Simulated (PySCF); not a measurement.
C₃H₁₃BN₂Si₂

The calculation's input:

```
{"job": {"kind": "nmr", "xc": "PBE0", "basis": "pcSseg-1"}, "charge": 0, "multiplicity": 1}
C      1.007197     2.420038    -0.388461
C      0.674798     1.311064     0.261452
C      0.940945    -0.071041    -0.190747
Si     2.102877    -1.029747     1.046775
Si     0.077229    -2.149464     1.105012
N     -0.239256    -0.942810    -0.073333
B     -1.377963    -0.766914    -1.011295
N     -2.135000     0.671699    -0.530979
H      0.833628     3.403012     0.020005
H      1.497703     2.382554    -1.347496
H      0.195689     1.380334     1.234239
H      1.302851    -0.055443    -1.224811
H      2.599511    -0.126496     2.098050
H      3.310179    -1.504294     0.357774
H     -0.008339    -3.550632     0.662189
H     -0.787473    -2.041907     2.304270
H     -2.200653    -1.617746    -0.890799
H     -1.043933    -0.540058    -2.136309
H     -2.550601     0.538431     0.383606
H     -2.833684     0.956769    -1.206593
H     -1.374625     1.349595    -0.473022
```

Command:

```sh
OMP_NUM_THREADS=1 python probes_run.py task.json out
```

Geometry: GFN2-xTB.

Level of theory: PySCF, PBE0/pcSseg-1, SCF density, gas phase, non-relativistic.

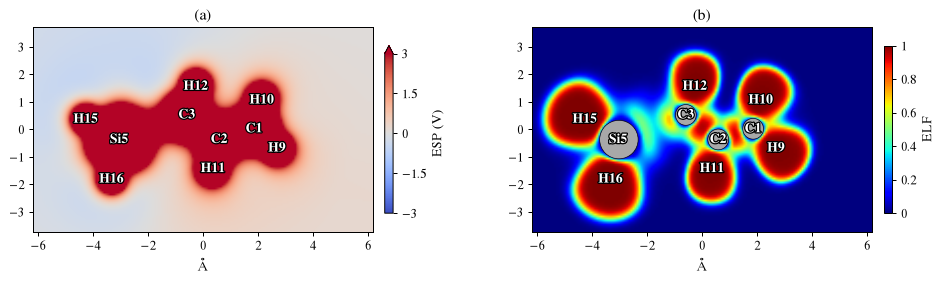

Figure 1. (a) electrostatic potential; (b) electron localisation function on the plane of atoms H9, C1 and H10. Grey discs cover the atomic cores in the ELF map.

### Interpret the plot.

The section cuts through C, Si and H sites.
C–C (1.33 Å): the ELF peaks at about 0.90 between the atoms (a short, multiple covalent bond).
In this plane, outside the dense part of the molecule, the potential is most negative (−0.5 V) near H15.

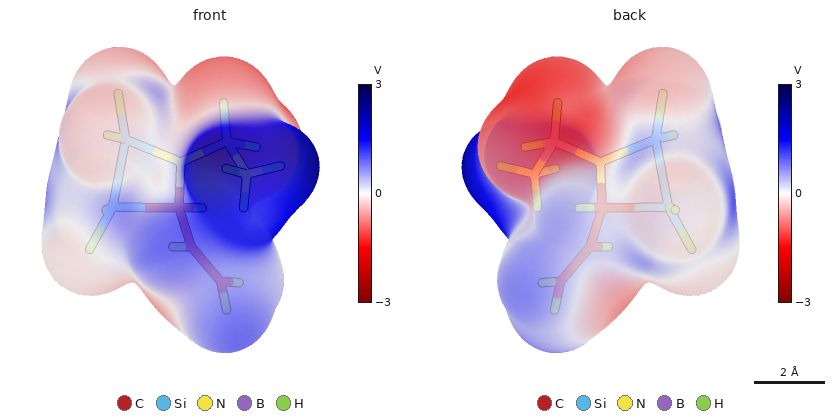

Figure 2. The molecular electrostatic potential painted on the density surface at 0.002 e/bohr³, seen from the front and from behind; the colour scale runs from red (negative) to blue (positive).

### Which sites attract a positive test charge, and which a negative one?

A positive charge is drawn to the negative regions and a negative charge to the positive ones. The most negative region (about −1.3 V, or −30 kcal/mol for a unit charge) lies over H17, the most positive (about +2.4 V, or +55 kcal/mol for a unit charge) over H19 and H20.

### What dipole moment does the calculation give?

Its dipole moment is 4.23 D.

Time and hardware: the PBE0/pcSseg-1 NMR shielding run behind this (21 atoms in its input) needed 52 s of wall time on one thread of Arm Neoverse V1, with a peak memory of 1 GiB. The host was shared with other jobs, which can slow a run.
